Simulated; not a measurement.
# CH$_{13}$FO$_{3}$Si$_{4}$: geometry relaxation (part 3 of 3)

CH$_{13}$FO$_{3}$Si$_{4}$; RKS PBE0-D4/def2-TZVP. The geometry is a transition state displaced along its imaginary mode. The reaction was set up to form Si1–F10 and O2–H9 and to break Si1–O2 and H9–F10 (atoms counted from 1 in the order of the input); sticks are drawn by distance alone.

Geometry of the input (Å):
```
Si -0.1567  0.1766  0.3487
O  1.1843  -0.7514  -0.6765
Si 2.7681  -1.3548  -0.6165
O  -0.2299  1.8145  0.1608
Si -0.9583  2.6782  -1.0338
O  -1.3245  -0.7518  1.0556
Si -2.6809  -1.3817  0.3756
C  1.0552  0.1771  1.8283
H  0.6980  -0.8058  -1.4581
F  -0.8873  -0.0234  -1.1306
H  2.8044  -2.3767  0.4434
H  2.9640  -1.9237  -1.9652
H  3.6643  -0.2171  -0.3441
H  -0.2295  2.5320  -2.3237
H  -2.3864  2.3260  -1.2158
H  -0.8595  4.0926  -0.6002
H  -3.5245  -0.3584  -0.2891
H  -3.4362  -1.9747  1.5039
H  -2.3466  -2.4665  -0.5872
H  1.9857  0.7324  1.6537
H  1.3236  -0.8220  2.1948
H  0.5725  0.6786  2.6759
```

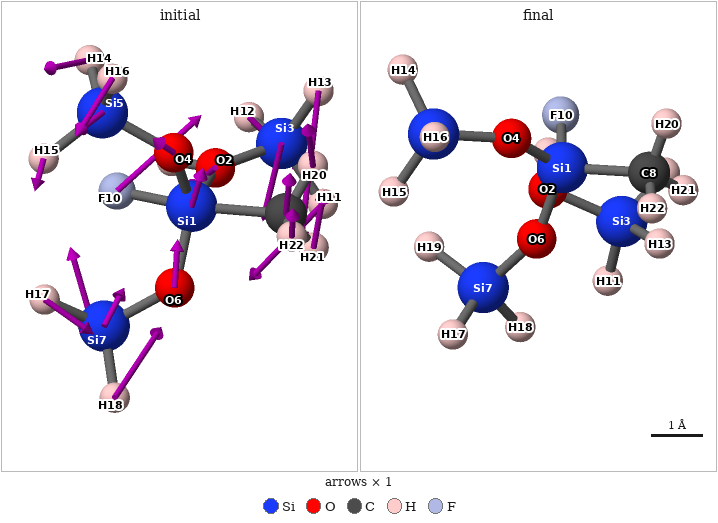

Figure 1. Before (left) and after (right) the relaxation, at one scale (ball-and-stick view, seen at a tilt). The pink arrows give the displacements, at true length. The atom that moves furthest after the best rigid fit is H13 (3.07 Å). By element the largest moves are H 3.07 Å, F 2.26 Å, Si 1.81 Å, O 1.57 Å, C 1.14 Å. Among the contacts that change: Si1–O2 1.926 → 3.701 Å, Si1–C8 1.913 → 1.833 Å, O2–Si3 1.696 → 1.645 Å, Si1–F10 1.662 → 1.612 Å. Bonds break: Si1–O2 (1.93 → 3.70 Å). Among the angles that change: C8–Si1–F10 165.3° → 108.6°, Si1–O6–Si7 128.5° → 153.5°, Si1–O4–Si5 128.6° → 146.9°. The energy falls by 1.446 eV in 145 geometry steps. Largest force component: 2.5 eV/Å at the start, 0.0043 eV/Å at the end. The line search rejected the trial steps at points 9, 62, 81, 90, 110, 125, 136 (counted from 0) and went back. (Atoms are counted from 1 in the order of the input.)

```
2433 factors; their error is unknown
mean field -41607.05958836 eV, -1529.0312375945 hartree, gradient 1.3e-5 eV, S^2 0.000000; 1 other end points of the search recorded, 0 dependent functions left out
the calculation of the forces begins
reference -41607.05964055 eV, -1529.0312395123 hartree; 54, 54 occupied and 327, 327 virtual orbitals, 2433 factors
Total energy: -41607.61600776 eV, -1529.0516856302 hartree
Atom 0 at     0.219922     1.075040     0.279577 Å, force    -0.001062    -0.003175    -0.002278 eV/Å
Atom 1 at     1.057145    -2.066269    -1.489850 Å, force    -0.003371     0.003070    -0.003614 eV/Å
Atom 2 at     2.071472    -2.809171    -0.429362 Å, force     0.001463    -0.004335     0.002870 eV/Å
Atom 3 at    -0.711396     2.338153    -0.104550 Å, force     0.001650     0.000460    -0.000348 eV/Å
Atom 4 at    -2.109113     2.857786    -0.787996 Å, force    -0.002384     0.000735    -0.000752 eV/Å
Atom 5 at    -0.666404    -0.234518     0.577238 Å, force    -0.001758     0.002154     0.001554 eV/Å
Atom 6 at    -1.701730    -1.436984     0.151074 Å, force     0.001811    -0.000167    -0.002402 eV/Å
Atom 7 at     1.343680     1.466836     1.673842 Å, force     0.001361     0.000578     0.000927 eV/Å
Atom 8 at     1.183096    -1.120513    -1.617724 Å, force     0.000451    -0.000787     0.000697 eV/Å
Atom 9 at     1.111649     0.753358    -1.023685 Å, force    -0.000929     0.000152     0.001209 eV/Å
Atom 10 at     1.589079    -4.203124    -0.292951 Å, force     0.000316     0.001017    -0.000076 eV/Å
Atom 11 at     3.479055    -2.810740    -0.914135 Å, force     0.000092     0.000974     0.000783 eV/Å
Atom 12 at     2.050064    -2.141665     0.903872 Å, force     0.000864     0.000101    -0.000855 eV/Å
Atom 13 at    -1.845280     3.309602    -2.176118 Å, force    -0.000260    -0.000552     0.002725 eV/Å
Atom 14 at    -3.103912     1.753333    -0.805922 Å, force     0.001519     0.001333    -0.000370 eV/Å
Atom 15 at    -2.630464     3.987702     0.018037 Å, force     0.000692    -0.002312    -0.001424 eV/Å
Atom 16 at    -2.972977    -1.215278     0.887484 Å, force     0.000463    -0.000152    -0.000267 eV/Å
Atom 17 at    -1.125642    -2.740383     0.555517 Å, force    -0.000522     0.000658    -0.000118 eV/Å
Atom 18 at    -1.968953    -1.405047    -1.306611 Å, force     0.000082     0.000145     0.002077 eV/Å
Atom 19 at     1.962886     2.335405     1.441167 Å, force    -0.000468    -0.000443    -0.000034 eV/Å
Atom 20 at     1.998988     0.619285     1.885303 Å, force    -0.000197     0.000510    -0.000167 eV/Å
Atom 21 at     0.768736     1.687391     2.575598 Å, force     0.000187     0.000038    -0.000138 eV/Å
Dipole moment:    -0.037090     0.322215     0.280756 e Å
```

## Trajectory as extended XYZ (Å, eV, eV/Å), 5 of the 146 frames kept, from step=1 to step=146
```
22
Properties=species:S:1:pos:R:3:forces:R:3 step=1 energy=-41606.17029
Si   -0.1567    0.1766    0.3487    0.5452   0.4523   1.9642
O     1.1843   -0.7514   -0.6765    1.3728   0.0678   1.9480
Si    2.7681   -1.3548   -0.6165   -0.1178   0.1038   0.1457
O    -0.2299    1.8145    0.1608   -0.0372   0.0263   0.1614
Si   -0.9583    2.6782   -1.0338    0.1179   0.2615   0.1324
O    -1.3245   -0.7518    1.0556    0.0556   0.1292   0.1138
Si   -2.6809   -1.3817    0.3756   -0.1005  -0.1356   0.2329
C     1.0552    0.1771    1.8283   -0.0183  -0.0263  -0.0683
H     0.6980   -0.8058   -1.4581   -1.1458  -0.3711  -2.5365
F    -0.8873   -0.0234   -1.1306   -0.4043  -0.3671  -1.4727
H     2.8044   -2.3767    0.4434    0.0705  -0.0455   0.0151
H     2.9640   -1.9237   -1.9652    0.0914  -0.0449  -0.0280
H     3.6643   -0.2171   -0.3441    0.0762  -0.0179  -0.0010
H    -0.2295    2.5320   -2.3237   -0.0367  -0.0325  -0.0050
H    -2.3864    2.3260   -1.2158   -0.0265  -0.0191  -0.0174
H    -0.8595    4.0926   -0.6002   -0.0421   0.0939  -0.0651
H    -3.5245   -0.3584   -0.2891   -0.0016   0.0026  -0.0187
H    -3.4362   -1.9747    1.5039   -0.1174  -0.0661   0.0002
H    -2.3466   -2.4665   -0.5872   -0.0052   0.0330  -0.0309
H     1.9857    0.7324    1.6537   -0.1086  -0.0281  -0.1434
H     1.3236   -0.8220    2.1948   -0.0922   0.0128  -0.1535
H     0.5725    0.6786    2.6759   -0.0755  -0.0290  -0.1733
22
Properties=species:S:1:pos:R:3:forces:R:3 step=37 energy=-41607.55655
Si   -0.3927    0.4646    0.3513    0.0019   0.0086   0.0028
O     2.0174   -2.3499   -0.4816    0.0022   0.0028  -0.0003
Si    3.5922   -1.9361   -0.7025    0.0089  -0.0104   0.0074
O    -0.7318    1.9955   -0.0307   -0.0128  -0.0009  -0.0117
Si   -1.5887    3.0696   -0.9270    0.0060  -0.0052   0.0132
O    -1.7251   -0.3389    0.7760   -0.0166   0.0038  -0.0118
Si   -3.1375   -1.0842    0.4042    0.0115   0.0010   0.0047
C     0.8985    0.3596    1.6454    0.0051  -0.0085   0.0013
H     1.3555   -1.7571   -0.8515   -0.0079   0.0044   0.0001
F     0.1564   -0.2328   -0.9948   -0.0010  -0.0085  -0.0050
H     4.3981   -2.9887   -0.0393   -0.0042   0.0062  -0.0008
H     3.9547   -1.8634   -2.1447    0.0012   0.0044  -0.0009
H     3.9057   -0.6143   -0.0872   -0.0015  -0.0030  -0.0045
H    -0.9792    3.1959   -2.2740   -0.0004   0.0000   0.0014
H    -2.9955    2.6114   -1.0608    0.0032   0.0000  -0.0003
H    -1.5522    4.3788   -0.2329    0.0010  -0.0021  -0.0009
H    -4.0658   -0.1141   -0.2304   -0.0007   0.0006   0.0008
H    -3.7304   -1.5945    1.6630    0.0000   0.0002  -0.0003
H    -2.8839   -2.2092   -0.5296   -0.0004  -0.0009  -0.0001
H     1.8008    0.8909    1.3368    0.0074   0.0044  -0.0023
H     1.1620   -0.6834    1.8323    0.0020  -0.0022   0.0002
H     0.5416    0.8005    2.5780   -0.0049   0.0055   0.0069
22
Properties=species:S:1:pos:R:3:forces:R:3 step=73 energy=-41607.55992
Si   -0.2435    0.7597    0.2061   -0.0481  -0.0064  -0.0372
O     1.5959   -2.3303   -0.4914    0.1646   0.0840  -0.0567
Si    3.2461   -2.3985   -0.4959   -0.1967  -0.0110   0.0198
O    -0.7275    2.2659   -0.1229   -0.0112  -0.0412   0.0003
Si   -1.8945    3.2434   -0.7381    0.0227  -0.0197   0.0126
O    -1.5026   -0.1730    0.5940   -0.0229  -0.0167  -0.0347
Si   -2.6449   -1.2940    0.2230    0.0678   0.0526   0.0102
C     1.0573    0.7341    1.4969    0.0134  -0.0043  -0.0046
H     1.1868   -1.5995   -0.9711    0.0659  -0.0921   0.0624
F     0.3696    0.1626   -1.1620   -0.0230   0.0193   0.0417
H     3.6158   -3.5795    0.3246   -0.0186   0.0467  -0.0294
H     3.7948   -2.5519   -1.8720   -0.0071   0.0029   0.0139
H     3.8470   -1.1704    0.1021   -0.0151  -0.0267  -0.0096
H    -1.4804    3.7137   -2.0835   -0.0077  -0.0075   0.0109
H    -3.1795    2.5027   -0.8404    0.0190   0.0108  -0.0011
H    -2.0572    4.4062    0.1689    0.0017  -0.0151  -0.0065
H    -3.8271   -0.6121   -0.3656    0.0219  -0.0133   0.0060
H    -3.0413   -1.9825    1.4751    0.0093   0.0078  -0.0108
H    -2.0977   -2.2756   -0.7478   -0.0128   0.0209   0.0136
H     1.9190    1.3331    1.1931   -0.0189  -0.0113   0.0090
H     1.3915   -0.2914    1.6706   -0.0073   0.0235  -0.0021
H     0.6722    1.1373    2.4360    0.0030  -0.0032  -0.0077
22
Properties=species:S:1:pos:R:3:forces:R:3 step=110 energy=-41607.60666
Si    0.0536    1.0653    0.1474    0.0198   0.0123  -0.0084
O     1.0512   -2.1069   -1.2497    0.0231   0.0042   0.0087
Si    2.2710   -2.7722   -0.3691   -0.0150  -0.0060   0.0043
O    -0.7311    2.4408   -0.1617    0.0013   0.0101   0.0014
Si   -2.0611    3.1667   -0.7891    0.0001   0.0004  -0.0023
O    -0.9882   -0.1353    0.3700   -0.0079  -0.0255  -0.0001
Si   -1.7544   -1.5780    0.2240   -0.0176   0.0024   0.0139
C     1.2170    1.2625    1.5523   -0.0129   0.0035  -0.0057
H     1.1426   -1.1832   -1.5056   -0.0083   0.0032  -0.0068
F     0.9114    0.7182   -1.1732   -0.0093  -0.0007   0.0071
H     1.8416   -4.1490   -0.0356   -0.0057  -0.0147   0.0020
H     3.5488   -2.8145   -1.1315   -0.0015   0.0120   0.0107
H     2.5106   -2.0126    0.8927    0.0035  -0.0007  -0.0207
H    -1.6842    3.8831   -2.0321   -0.0002  -0.0022  -0.0005
H    -3.1038    2.1535   -1.0936   -0.0006  -0.0010   0.0005
H    -2.5813    4.1356    0.2060   -0.0004  -0.0014   0.0010
H    -3.0811   -1.4275    0.8784    0.0181  -0.0040  -0.0076
H    -0.9883   -2.6346    0.9292   -0.0055   0.0122  -0.0147
H    -1.9496   -1.9219   -1.2033    0.0069  -0.0022   0.0099
H     1.9316    2.0635    1.3545    0.0074   0.0076  -0.0018
H     1.7717    0.3379    1.7240    0.0087  -0.0100   0.0022
H     0.6719    1.5088    2.4657   -0.0039   0.0004   0.0068
22
Properties=species:S:1:pos:R:3:forces:R:3 step=146 energy=-41607.61596
Si    0.2199    1.0750    0.2796   -0.0011  -0.0032  -0.0023
O     1.0571   -2.0663   -1.4898   -0.0034   0.0031  -0.0036
Si    2.0715   -2.8092   -0.4294    0.0015  -0.0043   0.0029
O    -0.7114    2.3382   -0.1046    0.0016   0.0005  -0.0003
Si   -2.1091    2.8578   -0.7880   -0.0024   0.0007  -0.0008
O    -0.6664   -0.2345    0.5772   -0.0018   0.0022   0.0016
Si   -1.7017   -1.4370    0.1511    0.0018  -0.0002  -0.0024
C     1.3437    1.4668    1.6738    0.0014   0.0006   0.0009
H     1.1831   -1.1205   -1.6177    0.0005  -0.0008   0.0007
F     1.1116    0.7534   -1.0237   -0.0009   0.0002   0.0012
H     1.5891   -4.2031   -0.2930    0.0003   0.0010  -0.0001
H     3.4791   -2.8107   -0.9141    0.0001   0.0010   0.0008
H     2.0501   -2.1417    0.9039    0.0009   0.0001  -0.0009
H    -1.8453    3.3096   -2.1761   -0.0003  -0.0006   0.0027
H    -3.1039    1.7533   -0.8059    0.0015   0.0013  -0.0004
H    -2.6305    3.9877    0.0180    0.0007  -0.0023  -0.0014
H    -2.9730   -1.2153    0.8875    0.0005  -0.0002  -0.0003
H    -1.1256   -2.7404    0.5555   -0.0005   0.0007  -0.0001
H    -1.9690   -1.4050   -1.3066    0.0001   0.0001   0.0021
H     1.9629    2.3354    1.4412   -0.0005  -0.0004   0.0000
H     1.9990    0.6193    1.8853   -0.0002   0.0005  -0.0002
H     0.7687    1.6874    2.5756    0.0002   0.0000  -0.0001
```

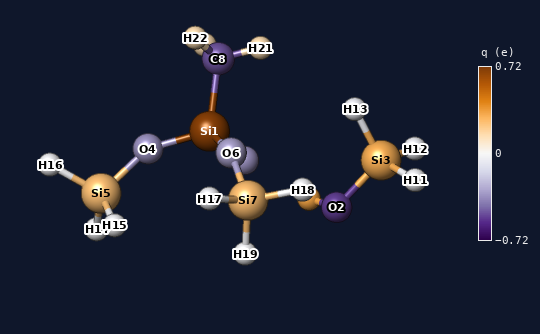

Figure 2. Mulliken charges, as the colour of each atom (ball-and-stick view, seen at a tilt; atoms are numbered from 1 in the order of the input). By element: Si +0.26 to +0.69, O −0.53 to −0.31, C −0.49, H −0.05 to +0.34 and F −0.35 e.

## Key numbers

```json
{"quantity": "outcome", "value": "converged"}
{"quantity": "total energy", "value": "−41607.6160 eV"}
{"quantity": "mean-field energy", "value": "−41607.0596 eV"}
{"quantity": "dispersion energy", "value": "−0.5564 eV"}
{"quantity": "SCF solution under orbital rotations", "value": "stable"}
{"quantity": "largest force (length of the vector) at the end", "value": "0.006 eV/Å"}
{"quantity": "dipole moment", "value": "2.06 D"}
{"quantity": "hardware", "value": "5 CPU threads and a GPU, shared host"}
{"quantity": "wall time", "value": "6.7 min (CPU time 10 min)"}
{"quantity": "peak memory", "value": "1.1 GiB"}
```

Hardware used: one NVIDIA H100 GPU, with 5 threads of AMD EPYC 7R13. The machine and GPU were shared, and the program was a development build.
